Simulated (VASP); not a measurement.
Input

```
PREC = Accurate ; ENCUT = 520
EDIFF = 1E-6 ; ISMEAR = 0
SIGMA = 0.1 ; LREAL = F
LASPH = T ; NELM = 100
ALGO = Fast ; ISIF = 2
LWAVE = F ; LCHARG = T
GGA = PS ; LELF = T
LVHAR = T ; NBANDS = 21
```

Launched as:

```sh
cat potpaw_PBE.64/Mo_sv/POTCAR > POTCAR
mpirun -np 1 vasp_std > vasp.out
```

Below, planes, directions and counts refer to the conventional cell (a = 2.85 Å, b = 2.85 Å, c = 4.65 Å, α = 90.00°, β = 90.00°, γ = 120.00°).

Space group P6₃/mmc; a generated structure, not necessarily the stable one; computed pressure about −12 GPa in this cell.

All numbers below come from Kohn-Sham DFT of a periodic cell, PBEsol, VASP PAW PBE potentials, recommended (VASP 6.6.1).

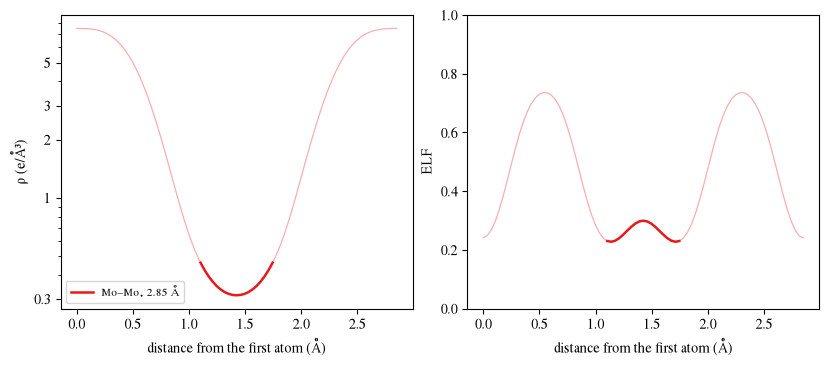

Mo. Valence pseudo-density and ELF along straight lines between neighbouring atoms. Thin, pale parts lie inside the atomic spheres.

In a PAW calculation such maps are meaningful between the atoms, not at the nuclei.

> What can be read from the curves?

Mo–Mo (2.85 Å): ρ at the midpoint is about 0.31 e/Å³; the ELF is about 0.30 at the midpoint; no localised pair shows between them.

The PBEsol single point behind this (2 atoms in its input) took 28 s on one MPI rank of AMD EPYC 7R13 (Zen 3). The host was shared with other jobs, which can slow a run.
